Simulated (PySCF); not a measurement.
Atomic calculation, with input and output: B⁻

- system: B⁻, configuration 1s2 2s2 2p2, multiplicity 3.
- method: unrestricted PBE, aug-cc-pCVTZ-DK, spin-free X2C-1e, Gaussian nucleus (PySCF)

### Input file
```python
from pyscf import gto, scf, dft, mp, cc
import basis_set_exchange as bse
mol = gto.M(atom="B 0 0 0", charge=-1, spin=2, symmetry="D2h",
            basis=gto.basis.parse(bse.get_basis("aug-cc-pCVTZ-DK", elements=["B"], fmt="nwchem", header=False)),
            nucmod="G")
mf = dft.UKS(mol, xc="PBE").sfx2c1e()
mf.irrep_nelec = {'Ag': (2, 2), 'B1u': (1, 0), 'B2u': (1, 0)}
mf.kernel()
```

The script is an equivalent of what the driver set up; the driver started from orbitals of its own, so the log can be shorter than this script's would be, and it computed the properties (radii, ⟨L²⟩, response) afterwards. It held the occupations shell by shell, which the script's counts by irreducible representation don't always enforce.

Hardware: 1 thread of Arm Neoverse N1, 40 GiB of memory available, shared host.

Launched within a batch (the task file carries these settings):
```bash
OMP_NUM_THREADS=1 python <driver script> TASK.json OUT
```

### Log (extracts)
```
damping factor = 0
level_shift factor = 0
DIIS = <class 'pyscf.scf.diis.CDIIS'>
diis_start_cycle = 1
diis_space = 10
diis_damp = 0
SCF conv_tol = 1e-09
SCF conv_tol_grad = None
number electrons alpha = 4  beta = 2
XC functionals = PBE
    J. P. Perdew, K. Burke, and M. Ernzerhof.,  Phys. Rev. Lett. 77, 3865 (1996)
    J. P. Perdew, K. Burke, and M. Ernzerhof.,  Phys. Rev. Lett. 78, 1396 (1997)
    J. P. Perdew, K. Burke, and M. Ernzerhof.,  Phys. Rev. Lett. 77, 3865 (1996)
    J. P. Perdew, K. Burke, and M. Ernzerhof.,  Phys. Rev. Lett. 78, 1396 (1997)
cycle= 1 E= -24.63982936261  delta_E= -0.00595  |g|= 0.0176  |ddm|= 0.383
cycle= 2 E= -24.6370056419317  delta_E= 0.00282  |g|= 0.0467  |ddm|= 0.267
cycle= 3 E= -24.6403941472619  delta_E= -0.00339  |g|= 0.00463  |ddm|= 0.17
cycle= 4 E= -24.6404299207166  delta_E= -3.58e-05  |g|= 0.000819  |ddm|= 0.0224
cycle= 5 E= -24.6404311221702  delta_E= -1.2e-06  |g|= 4.61e-05  |ddm|= 0.00356
cycle= 6 E= -24.640431124907  delta_E= -2.74e-09  |g|= 1.19e-06  |ddm|= 0.000145
cycle= 7 E= -24.6404311249092  delta_E= -2.22e-12  |g|= 1.3e-07  |ddm|= 5.4e-06
converged SCF energy = -24.6404311249092  <S^2> = 2.0029372  2S+1 = 3.0019575
```

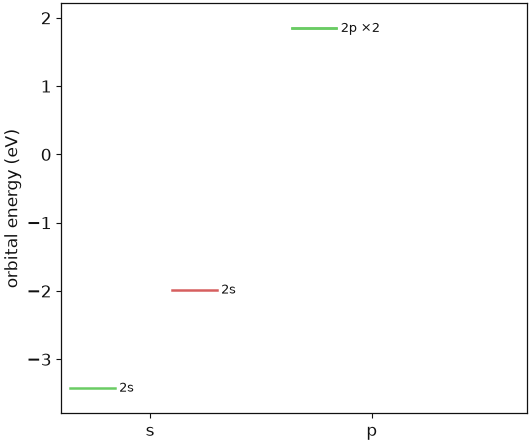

*Orbital energies of the mean field, from the top down to −3.42 eV, by angular momentum, α spin at the left of each column and β at the right; ×n counts the orbitals under one label.*

The highest filled orbital is 2p α at 1.84 eV, the lowest empty one p α at 2.18 eV. A filled level above zero isn't a property of the atom (see the remarks).

### Key numbers

- outcome: converged; a filled orbital lies above zero
- total energy: −24.640431 hartree
- ⟨S²⟩: 2.003
- ⟨L²⟩: 2.01
- SCF iterations: 7

### Remarks

The highest filled orbital (2p, 1.84 eV) lies above zero. That is common for anions, where the functional's self-interaction leaves the outer electrons unbound; only the finite basis holds them, so such levels depend on it.

The PySCF run behind this took 0.48 s of wall time on one thread of Arm Neoverse N1. The machine was shared, so the time is rough. Work shared with other runs, such as the integrals, isn't counted.
